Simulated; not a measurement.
Cr$_{3}$GaO$_{6}$

```xyz
30
Lattice="-2.5334 4.3879 0.0000 5.0668 0.0000 0.0000 0.0000 0.0000 -13.6706" Properties=species:S:1:pos:R:3 pbc="T T T"
Ga    0.0000    2.9253  -13.3595
Ga    0.0000    0.0000   -8.8026
Ga    2.5334    1.4626   -4.2457
Cr    0.0000    0.0000  -11.5884
Cr    2.5334    1.4626   -7.0316
Cr    0.0000    2.9253   -2.4748
Cr    0.0000    2.9253   -9.3661
Cr    0.0000    0.0000   -4.8092
Cr    2.5334    1.4626   -0.2524
Cr    2.5334    1.4626  -11.1780
Cr    0.0000    2.9253   -6.6212
Cr    0.0000    0.0000   -2.0643
O     0.7687    1.3197  -10.2644
O     3.3021    2.7823   -5.7076
O     0.7687    4.2449   -1.1507
O     3.2919    3.0624  -10.2644
O     3.2918    0.1371   -5.7076
O     0.7585    1.5998   -1.1507
O     3.5395    0.0059  -10.2644
O     1.0062    1.4686   -5.7076
O    -1.5272    2.9312   -1.1507
O     1.7738    0.1369  -12.5454
O    -0.7595    1.5995   -7.9886
O     1.7739    3.0622   -3.4317
O     4.0613    1.4678  -12.5454
O     1.5279    2.9304   -7.9886
O     1.5279    0.0051   -3.4317
O     1.7649    2.7833  -12.5454
O    -0.7684    4.2459   -7.9886
O     4.2984    1.3206   -3.4317
```

Space group R3; a generated structure, not necessarily the stable one; the SCF solution may not be the lowest one; Hubbard U of 3.7 eV on Cr d only; the program warned that another magnetic order may lie lower; spin-polarised.

Level of theory: DFT PBE+U, scalar-relativistic, plane waves, PAW.

**Predict the valence pseudo-density, electron localisation function and spin density between the atoms.**

Ga–O (1.95 Å): ρ at the midpoint is about 0.66 e/Å³; the ELF peaks at about 0.85 in the valence shell of O, 0.6 Å from its nucleus, and is about 0.35 at the midpoint.
Cr–O (2.02 Å): ρ at the midpoint is about 0.57 e/Å³; the ELF peaks at about 0.85 in the valence shell of O, 0.7 Å from its nucleus, and is about 0.20 at the midpoint; no shared electron pair shows on this line.
Cr–O (2.02 Å): the density is about 0.57 e/Å³ at the midpoint; the ELF peaks at about 0.85 in the valence shell of O, 0.7 Å from its nucleus, and is about 0.20 at the midpoint; no shared electron pair shows on this line.
Ga–O (2.11 Å): the density is about 0.46 e/Å³ at the midpoint; the ELF peaks at about 0.85 in the valence shell of O, 0.6 Å from its nucleus, and is about 0.25 at the midpoint: no localised pair shows between them.
The largest spin moments sit on Cr: +2.5 μB (×9) in one cell of 30 atoms, with smaller moments on O (up to −0.05 μB): parallel main moments (a ferromagnetic arrangement) in this solution. The cell of the calculation (10 atoms) carries 9.0 μB of net spin moment.

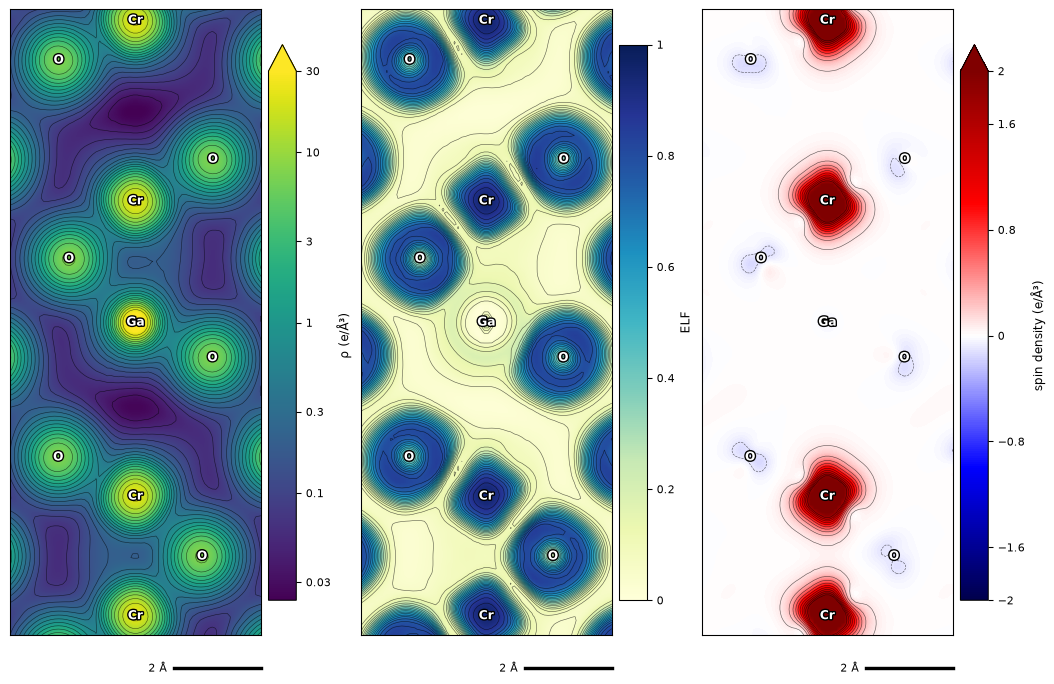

Computed valence pseudo-density, electron localisation function and spin density on the (100) plane of the conventional cell, in this order. 

In a PAW calculation such maps are meaningful between the atoms, not at the nuclei.

The run behind this (10 atoms in its input) took 50 s on 4 threads of Arm Neoverse V1, with a peak memory of 0.76 GiB. Command: `dft run input.yaml --threads 4 --pin off --max-ram 10240MiB --backend cpu --events-out ev --progress --plain --runs-dir out`. The host was shared, and the program was a development build.
